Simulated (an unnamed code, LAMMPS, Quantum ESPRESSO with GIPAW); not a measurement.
# Separating shift and quadrupolar coupling in 23Na MQMAS of a model fluorophosphate glass

The model is a fluorophosphate glass of 30 atoms, P4AlNa3Li3F9O10, relaxed by DFT; shifts by GIPAW (PBE, against aqueous Na+), field gradients by PAW. The triple-quantum MAS spectrum is simulated at 16.4 T (184.8 MHz, spin 3/2), sheared, with both axes in ppm so that δ_F1 = δ_iso − (10/17) δ_QIS and the centre of gravity δ_F2 = δ_iso + δ_QIS.

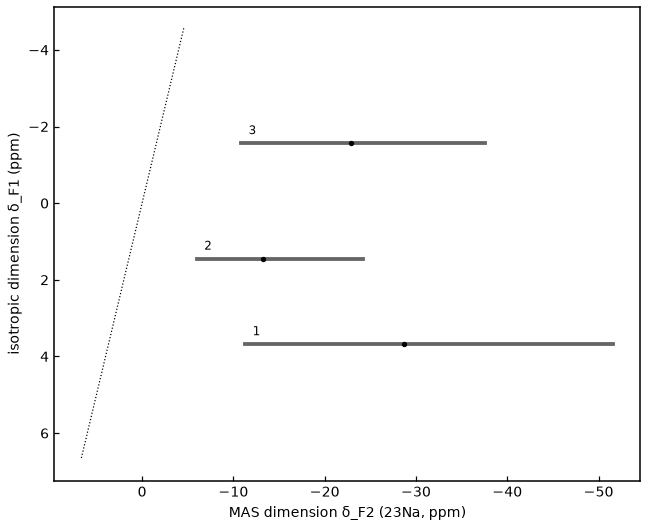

Each bar is the ridge of one atom, or of like atoms, drawn over its width; the dot is its centre of gravity, and the dotted line is δ_F1 = δ_F2.

```csv
ridge,atoms,δ_F1 (ppm),δ_F2 (ppm)
1,1,3.68,-28.72
2,1,1.45,-13.26
3,1,-1.56,-22.91
```

Q: What are the isotropic shift and the quadrupolar product behind each ridge?

δ_iso = (17 δ_F1 + 10 δ_F2) / 27 and δ_QIS = (17/27)(δ_F2 − δ_F1) = −25000 (P_Q/ν0)² ppm, with P_Q = |C_Q| (1 + η²/3)^½.

```csv
ridge,δ_iso (ppm),P_Q (MHz),surroundings in the model,mean bond (Å),bridge angle (°)
1,-8.3,5.28,Na[4],2.363,-
2,-4.0,3.56,Na[6],2.442,-
3,-9.5,4.29,Na[5],2.513,-
```

The last columns come from the model and can't be read from the spectrum alone. By surroundings the 23Na shifts are Na[6]: -4.0; Na[4]: -8.3; Na[5]: -9.5 ppm. The shares of structural units belong to this one small cell, cooled at 10 K/ps, and are not those of a real glass; strain and the lack of motion tend to raise C_Q of tetrahedral and modifier sites. The k mesh (2×2×2, shifted) is coarse and was not converged for this cell. The reference line of 23Na has a scatter of 2.9 ppm.

Measured cost of this study's runs, whether or not they are used above (PBE, Na3Li3AlP4O10F9, 30 atoms, k-mesh 2×2×2), on shared hosts:

| program | run | cutoff | hardware | wall time |
| --- | --- | --- | --- | --- |
| unnamed code | SCF and fields at the nuclei | 420 eV | 4 threads of Arm Neoverse V1 | 15 s |

Each time is that of one step. Some steps read the files of earlier runs, which need not all be listed here.

[Logs are printed without paths, hosts, clocks, repeated set-up lines and the standing remarks that a program may print on its own settings, such as how far it seeks lower states.]

[Hosts, paths, dates, database ids (printed as entryN), source tags and the programs' standing remarks are cut or masked in the printed files.]

[Where a shifted k mesh is named, it is that of the shielding runs; field gradients and relaxations by the unnamed code can have run on the unshifted mesh.]

[This study's Quantum ESPRESSO runs used a patched development version (8.0dev).]
